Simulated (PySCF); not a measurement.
**Run report: SF2 (charge +1), geometry relaxation**

System: SF2 (sulfur difluoride), charge +1, multiplicity 2.
Method: HF/6-31G*, UHF (PySCF 2.14.0).

The atoms were displaced at random from an optimised geometry. The geometry is that of the parent species in another charge or spin state.

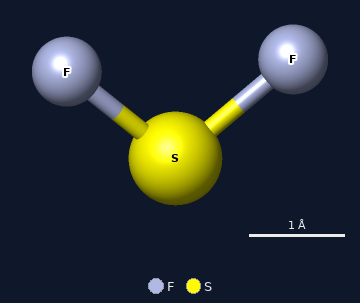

**Figure 1.** The structure as given in the input (ball-and-stick view, seen at a tilt).

**Input file (input.py)**
```python
from pyscf import gto, symm
from pyscf.hessian import thermo
from pyscf.geomopt.geometric_solver import kernel as optimise

system = gto.M(
    atom=[
    ('F', (0.430517, 1.096152, 0.372466)),
    ('S', (-0.587553, 0.141252, -0.341777)),
    ('F', (0.146907, -1.276844, -0.045933)),
],
    spin=1,
    verbose=3,
    max_memory=1860,
    charge=1,
    basis='6-31g*',
)

mf = system.UHF()
mf.conv_tol = 1e-10
mf = mf.newton()
converged, mol_eq = optimise(mf, maxsteps=80)
print('converged:', converged)
print(mol_eq.tostring())

mf.reset(mol_eq)
system = mol_eq
mf.kernel()
etot = mf.e_tot
print('E(%s) = %.9f' % ('HF', etot))
hess = mf.Hessian().kernel()
modes = thermo.harmonic_analysis(system, hess)
thermo.dump_normal_mode(system, modes)
symm.geom.TOLERANCE = 1e-3  # for the symmetry number
th = thermo.thermo(mf, modes['freq_au'], 298.15, 101325)
thermo.dump_thermo(system, th)
```

Machine: 1 thread of Arm Neoverse N1, 112 GiB of memory available, shared host.

Launched with:
```bash
OMP_NUM_THREADS=1 python input.py
```

**The program's output**
```
[file] SyntaxWarning: invalid escape sequence '\W'
  S = {(paw_set(r)[0], bool(re.search(r"spin_orbit\W+true|paw_fr", str((r.get("files") or {}).get("input") or "")) or re.search("(?i)spin.orbit\W+(value\W+)?(true|yes)|value\W+spin-orbit", json.dumps(r.get("inputs"), default=str)))) for r in records}

#|     Arguments passed to driver run_optimizer():      |#
customengine              <pyscf.geomopt.geometric_solver.PySCFEngine object>
maxiter                   80
----------------------------------------------------------
Custom engine selected.
Bonds will be generated from interatomic distances less than 1.20 times sum of covalent radii
9 internal coordinates being used (instead of 9 Cartesians)
Internal coordinate system (atoms numbered from 1):
Distance 1-2
Distance 2-3
Angle 1-2-3
Translation-X 1-3
Translation-Y 1-3
Translation-Z 1-3
Rotation-A 1-3
Rotation-B 1-3
Rotation-C 1-3
<class 'geometric.internal.Distance'> : 2
<class 'geometric.internal.Angle'> : 1
<class 'geometric.internal.TranslationX'> : 1
<class 'geometric.internal.TranslationY'> : 1
<class 'geometric.internal.TranslationZ'> : 1
<class 'geometric.internal.RotationA'> : 1
<class 'geometric.internal.RotationB'> : 1
<class 'geometric.internal.RotationC'> : 1
> ===== Optimization Info: ====
> Job type: Energy minimization
> Maximum number of optimization cycles: 80
> Initial / maximum trust radius (Angstrom): 0.100 / 0.300
> Convergence Criteria:
> Will converge when all 5 criteria are reached:
>  |Delta-E| < 1.00e-06
>  RMS-Grad  < 3.00e-04
>  Max-Grad  < 4.50e-04
>  RMS-Disp  < 1.20e-03
>  Max-Disp  < 1.80e-03
> === End Optimization Info ===

Geometry optimization cycle 1
Cartesian coordinates (Angstrom)
 Atom        New coordinates             dX        dY        dZ
   F   0.430517   1.096152   0.372466    0.000000 -0.000000  0.000000
   S  -0.587553   0.141252  -0.341777    0.000000  0.000000  0.000000
   F   0.146907  -1.276844  -0.045933    0.000000  0.000000  0.000000

WARN: Mole.unit (angstrom) is changed to Bohr

WARN: HOMO -0.226612364932281 >= LUMO -0.226612364932281

converged SCF energy = -595.953294673647  <S^2> = 0.76559157  2S+1 = 2.0155313
--------------- SecondOrderUHF_Scanner gradients ---------------
         x                y                z
0 F     0.0357820506     0.0327728450     0.0250212935
1 S    -0.0747298061     0.0413338240    -0.0408235361
2 F     0.0389477555    -0.0741066689     0.0158022426
----------------------------------------------
cycle 1: E = -595.953294674  dE = -595.953  norm(grad) = 0.138559
Step    0 : Gradient = 8.000e-02/9.466e-02 (rms/max) Energy = -595.9532946736
Hessian Eigenvalues: 5.00000e-02 5.00000e-02 5.00000e-02 ... 2.50000e-01 4.68131e-01 5.79527e-01

Geometry optimization cycle 2
Cartesian coordinates (Angstrom)
 Atom        New coordinates             dX        dY        dZ
   F   0.416486   1.055245   0.359733   -0.014031 -0.040907 -0.012733
   S  -0.560484   0.118526  -0.327797    0.027069 -0.022726  0.013980
   F   0.133869  -1.213211  -0.047180   -0.013038  0.063633 -0.001247
converged SCF energy = -595.966629689665  <S^2> = 0.76627608  2S+1 = 2.0162104
--------------- SecondOrderUHF_Scanner gradients ---------------
         x                y                z
0 F     0.0082492170     0.0050161736     0.0055039745
1 S    -0.0186186857     0.0108012126    -0.0101186632
2 F     0.0103694687    -0.0158173863     0.0046146887
----------------------------------------------
cycle 2: E = -595.96662969  dE = -0.013335  norm(grad) = 0.0326837
Step    1 : Displace = 5.065e-02/6.497e-02 (rms/max) Trust = 1.000e-01 (=) Grad = 1.887e-02/2.378e-02 (rms/max) E (change) = -595.9666296897 (-1.334e-02) Quality = 1.291
Hessian Eigenvalues: 5.00000e-02 5.00000e-02 5.00000e-02 ... 2.44296e-01 3.81318e-01 5.66248e-01

Geometry optimization cycle 3
Cartesian coordinates (Angstrom)
 Atom        New coordinates             dX        dY        dZ
   F   0.409433   1.059043   0.355869   -0.007053  0.003798 -0.003864
   S  -0.542866   0.108762  -0.318175    0.017619 -0.009764  0.009623
   F   0.123303  -1.207245  -0.052939   -0.010566  0.005966 -0.005759
converged SCF energy = -595.967098308801  <S^2> = 0.76667952  2S+1 = 2.0166105
--------------- SecondOrderUHF_Scanner gradients ---------------
         x                y                z
0 F    -0.0024118938    -0.0006575776    -0.0015249875
1 S     0.0071870970    -0.0062750932     0.0036866684
2 F    -0.0047752032     0.0069326708    -0.0021616809
----------------------------------------------
cycle 3: E = -595.967098309  dE = -0.000468619  norm(grad) = 0.0137381
Step    2 : Displace = 1.589e-02/2.230e-02 (rms/max) Trust = 1.414e-01 (+) Grad = 7.932e-03/1.023e-02 (rms/max) E (change) = -595.9670983088 (-4.686e-04) Quality = 0.607
Hessian Eigenvalues: 5.00000e-02 5.00000e-02 5.00000e-02 ... 2.68550e-01 4.98577e-01 5.62177e-01

Geometry optimization cycle 4
Cartesian coordinates (Angstrom)
 Atom        New coordinates             dX        dY        dZ
   F   0.411451   1.056020   0.356773    0.002018 -0.003023  0.000904
   S  -0.548701   0.112339  -0.321326   -0.005835  0.003577 -0.003151
   F   0.127121  -1.207800  -0.050691    0.003818 -0.000555  0.002248
converged SCF energy = -595.967193897548  <S^2> = 0.76654053  2S+1 = 2.0164727
--------------- SecondOrderUHF_Scanner gradients ---------------
         x                y                z
0 F     0.0001703763     0.0000063179     0.0001035455
1 S    -0.0004004459     0.0002141344    -0.0002195224
2 F     0.0002300696    -0.0002204523     0.0001159769
----------------------------------------------
cycle 4: E = -595.967193898  dE = -9.55887e-05  norm(grad) = 0.000639666
Step    3 : Displace = 5.499e-03/7.526e-03 (rms/max) Trust = 1.414e-01 (=) Grad = 3.693e-04/5.044e-04 (rms/max) E (change) = -595.9671938975 (-9.559e-05) Quality = 0.942
Hessian Eigenvalues: 5.00000e-02 5.00000e-02 5.00000e-02 ... 2.74662e-01 5.11377e-01 5.63204e-01

Geometry optimization cycle 5
Cartesian coordinates (Angstrom)
 Atom        New coordinates             dX        dY        dZ
   F   0.411286   1.056475   0.356720   -0.000166  0.000455 -0.000053
   S  -0.548251   0.112181  -0.321070    0.000451 -0.000158  0.000256
   F   0.126836  -1.208096  -0.050894   -0.000285 -0.000296 -0.000203
converged SCF energy = -595.967194182484  <S^2> = 0.76655102  2S+1 = 2.0164831
--------------- SecondOrderUHF_Scanner gradients ---------------
         x                y                z
0 F     0.0000042892     0.0000368178     0.0000064245
1 S    -0.0000088775     0.0000185084    -0.0000034335
2 F     0.0000045883    -0.0000553261    -0.0000029910
----------------------------------------------
cycle 5: E = -595.967194182  dE = -2.84936e-07  norm(grad) = 7.02806e-05
```

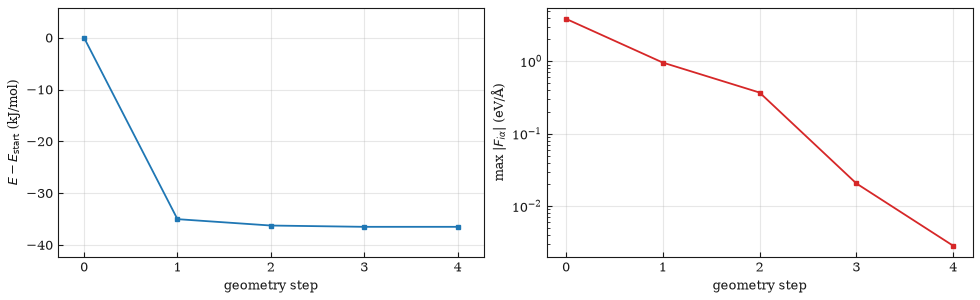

**Figure 2.** Progress of the relaxation, step by step (steps are counted from 0).

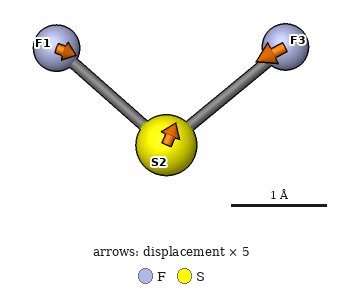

**Figure 3.** The starting structure with the displacements as orange arrows, magnified 5 times (ball-and-stick view, seen on its broad side). The two geometries are laid on each other by the best rigid fit. After 4 geometry steps the energy has fallen by 36.5 kJ/mol. The largest force component goes from 3.8 to 0.0028 eV/Å. The largest move after the best rigid fit is that of F3, 0.072 Å. By element the largest moves are F 0.072 Å, S 0.053 Å. Among the contacts that change: S2–F3 1.624 → 1.507 Å, F1–S2 1.568 → 1.507 Å. (Atoms are counted from 1 in the order of the input.)

```
Step    4 : Displace = 4.968e-04/5.414e-04 (rms/max) Trust = 2.000e-01 (+) Grad = 4.058e-05/5.560e-05 (rms/max) E (change) = -595.9671941825 (-2.849e-07) Quality = 0.928
Hessian Eigenvalues: 5.00000e-02 5.00000e-02 5.00000e-02 ... 2.74662e-01 5.11377e-01 5.63204e-01
Converged! =D

converged: True
F           0.41128555        1.05647495        0.35672033
S          -0.54825051        0.11218092       -0.32107039
F           0.12683596       -1.20809587       -0.05089394

WARN: HOMO -0.207522949385783 >= LUMO -0.207522949385783

converged SCF energy = -595.967194182486  <S^2> = 0.76655112  2S+1 = 2.0164832
E(HF) = -595.967194182
Mode                                 0                   1                   2
Irrep
Freq [cm^-1]                      434.2650           1069.5323           1090.9483
Reduced mass [au]                  20.6478             22.1191             22.8320
Force const [Dyne/A]                2.2942             14.9075             16.0104
Char temp [K]                     624.8106           1538.8188           1569.6318
Normal mode                   x     y     z       x     y     z       x     y     z
       0   F                -0.04  0.14 -0.01    0.09  0.08  0.06    0.08  0.08  0.06
       1   S                 0.07 -0.02  0.04   -0.09  0.02 -0.05   -0.01 -0.11 -0.02
       2   F                -0.07 -0.11 -0.06    0.06 -0.11  0.03   -0.06  0.11 -0.02
temperature 298.1500 [K]
pressure 101325.00 [Pa]
Rotational constants [GHz] 31.31911 9.89747 7.52076
Symmetry number 2
Zero-point energy (ZPE) 0.00591 [Eh]   15520.025 [J/mol]
                           tot       elec      trans        rot        vib
Entropy [J/mol/K]       259.769      5.763    161.742     88.163      4.101
Cv [J/mol/K]             33.271      0.000     12.472     12.472      8.328
Cp [J/mol/K]             41.586      0.000     20.786     12.472      8.328
Internal energy [J/mol]                      3718.434   3718.434  16390.217
Internal energy [Eh]   -595.95812  -595.96719
Enthalpy [J/mol]                             6197.391   3718.434  16390.217
Enthalpy [Eh]          -595.95717
Gibbs free energy [J/mol]                  -42025.943 -22567.409  15167.575
Gibbs free energy [Eh] -595.98667
```

**Trajectory as extended XYZ (Å, eV, eV/Å), 5 frames, from step=0 to step=4**
```
3
Properties=species:S:1:pos:R:3:forces:R:3 step=0 energy=-16216.71529
F     0.4305    1.0962    0.3725   -1.8400  -1.6852  -1.2866
S    -0.5876    0.1413   -0.3418    3.8428  -2.1255   2.0992
F     0.1469   -1.2768   -0.0459   -2.0028   3.8107  -0.8126
3
Properties=species:S:1:pos:R:3:forces:R:3 step=1 energy=-16217.07815
F     0.4165    1.0552    0.3597   -0.4242  -0.2579  -0.2830
S    -0.5605    0.1185   -0.3278    0.9574  -0.5554   0.5203
F     0.1339   -1.2132   -0.0472   -0.5332   0.8134  -0.2373
3
Properties=species:S:1:pos:R:3:forces:R:3 step=2 energy=-16217.09090
F     0.4094    1.0590    0.3559    0.1240   0.0338   0.0784
S    -0.5429    0.1088   -0.3182   -0.3696   0.3227  -0.1896
F     0.1233   -1.2072   -0.0529    0.2456  -0.3565   0.1112
3
Properties=species:S:1:pos:R:3:forces:R:3 step=3 energy=-16217.09350
F     0.4115    1.0560    0.3568   -0.0088  -0.0003  -0.0053
S    -0.5487    0.1123   -0.3213    0.0206  -0.0110   0.0113
F     0.1271   -1.2078   -0.0507   -0.0118   0.0113  -0.0060
3
Properties=species:S:1:pos:R:3:forces:R:3 step=4 energy=-16217.09351
F     0.4113    1.0565    0.3567   -0.0002  -0.0019  -0.0003
S    -0.5483    0.1122   -0.3211    0.0005  -0.0010   0.0002
F     0.1268   -1.2081   -0.0509   -0.0002   0.0028   0.0002
```

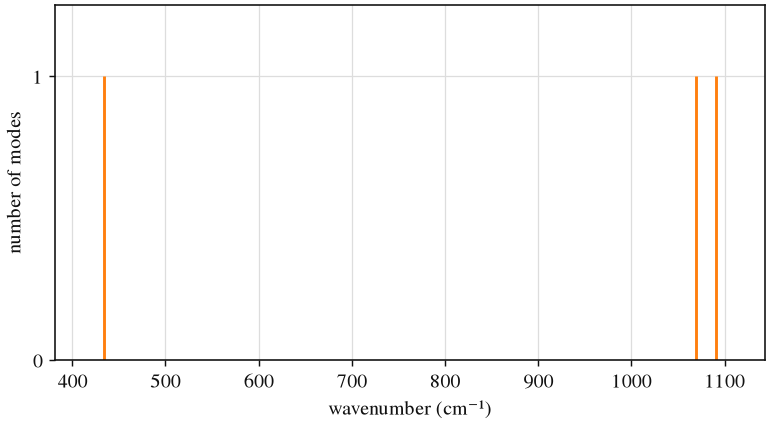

**Figure 4.** Harmonic vibrational wavenumbers from the force constants; neighbouring modes closer than 3 cm⁻¹ are counted in one stick. 3 modes from 434 to 1091 cm⁻¹, none imaginary.

**Summary**

| quantity | value |
| --- | --- |
| outcome | converged |
| total energy | −595.967194 hartree |
| basis functions | 46 |
| ⟨S²⟩ | 0.767 |
| zero-point energy | 0.005911 hartree |
| wavenumbers, lowest and highest | 434 and 1091 cm⁻¹ |
| wall time | 23 s |
| peak memory | 0.14 GiB |

**Remarks**

Further notes kept with the run: dipole of an ion depends on the origin.
